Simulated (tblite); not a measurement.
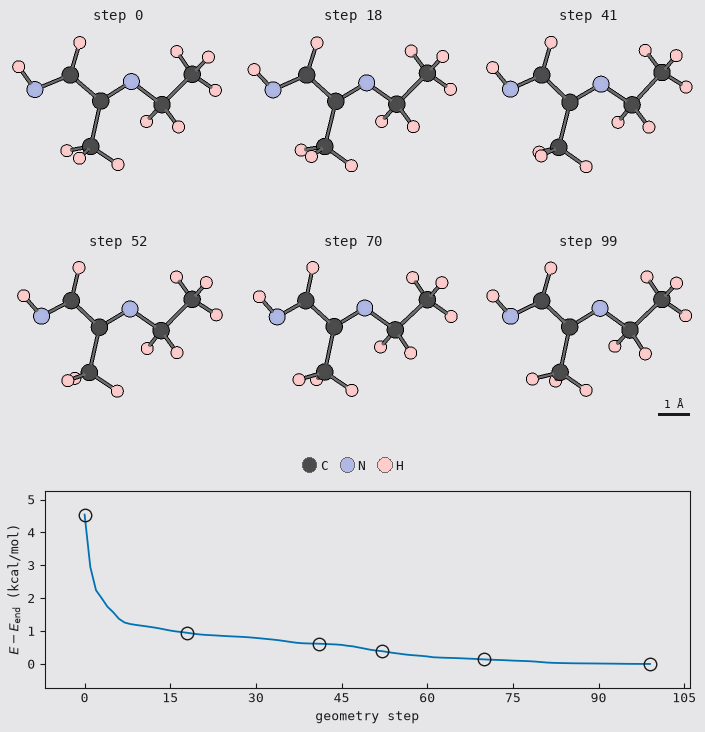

Frames of a relaxation of C5H10N2, marked on the history of the run. A ball-and-stick model, seen at a tilt.

Method: GFN2-xTB geometry optimisation, gas phase in tblite. 

Question: Describe the path.

Answer: After 99 geometry steps the energy has fallen by 4.54 kcal/mol. The largest move after the best rigid fit is that of an H atom, 0.69 Å. Largest moves by element: H 0.69 Å, N 0.26 Å, C 0.09 Å. Among the contacts that change: C–N 1.295 → 1.260 Å, C–N 1.466 → 1.432 Å, C–C 1.500 → 1.468 Å, C–C 1.507 → 1.523 Å. Bond angles that change, for instance: C–N–H 109.5° → 115.5°, N–C–H 122.4° → 125.8°, C–N–C 119.2° → 121.6°. Among other motions, groups turn about C–C by about 40°. The run took 0.62 s on 1 thread of Intel(R) Xeon(R) Processor @ 2.70GHz, with other jobs on the host. From step 0 to 18: an H atom moves most (0.12 Å), energy −3.59 kcal/mol. From step 18 to 41: H atoms move most (0.19 Å), energy −0.33 kcal/mol. From step 41 to 52: an H atom moves most (0.21 Å), energy −0.22 kcal/mol. From step 52 to 70: an H atom moves most (0.23 Å), energy −0.25 kcal/mol. From step 70 to 99: an H atom moves most (0.15 Å), energy −0.14 kcal/mol.

| step | E − E(0), kcal/mol |
| --- | --- |
| 0 | 0.00 |
| 1 | -1.59 |
| 2 | -2.30 |
| 3 | -2.54 |
| 4 | -2.80 |
| 5 | -2.97 |
| 6 | -3.17 |
| 7 | -3.28 |
| 8 | -3.33 |
| 9 | -3.35 |
| 10 | -3.38 |
| 15 | -3.53 |
| 19 | -3.62 |
| 24 | -3.69 |
| 29 | -3.73 |
| 33 | -3.80 |
| 38 | -3.91 |
| 43 | -3.94 |
| 47 | -4.01 |
| 52 | -4.15 |
| 57 | -4.27 |
| 62 | -4.35 |
| 66 | -4.37 |
| 71 | -4.41 |
| 76 | -4.45 |
| 80 | -4.48 |
| 85 | -4.52 |
| 90 | -4.53 |
| 94 | -4.54 |
| 99 | -4.54 |
